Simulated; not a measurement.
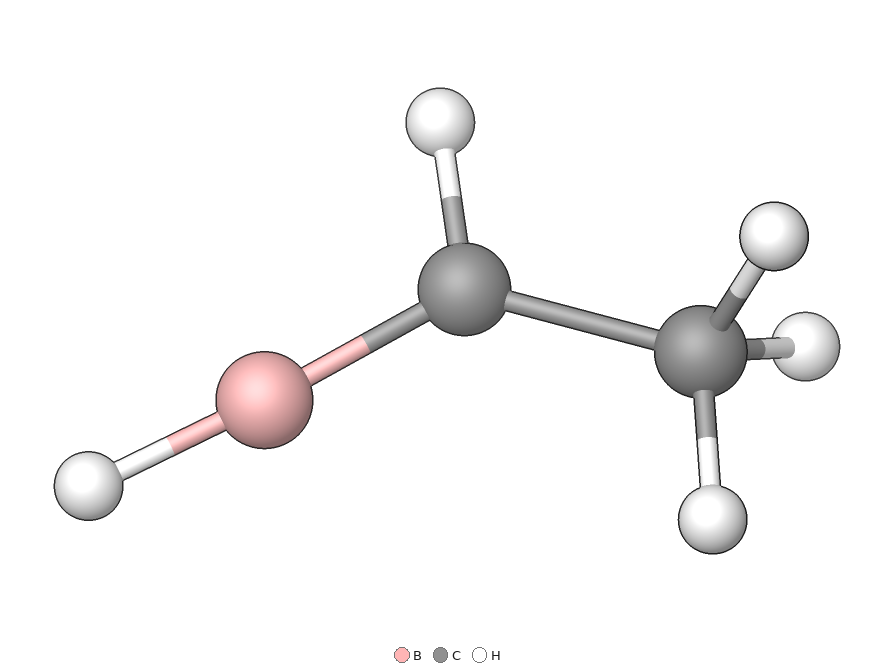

Computed geometry: PBE0-D4/def2-TZVP optimisation. No frequency run is at hand to confirm it as a minimum. Properties computed with RKS PBE0-D4/def2-TZVP.

Give the dipole moment at this level.

0.21 D.

Estimate the dispersion correction.

−8.3 kJ/mol.

The PBE0-D4/def2-TZVP run behind this (8 atoms in its input) needed 13 s (wall time) on 2 threads of Arm Neoverse V2. The host was shared, so the time is rough. The program was a development build.
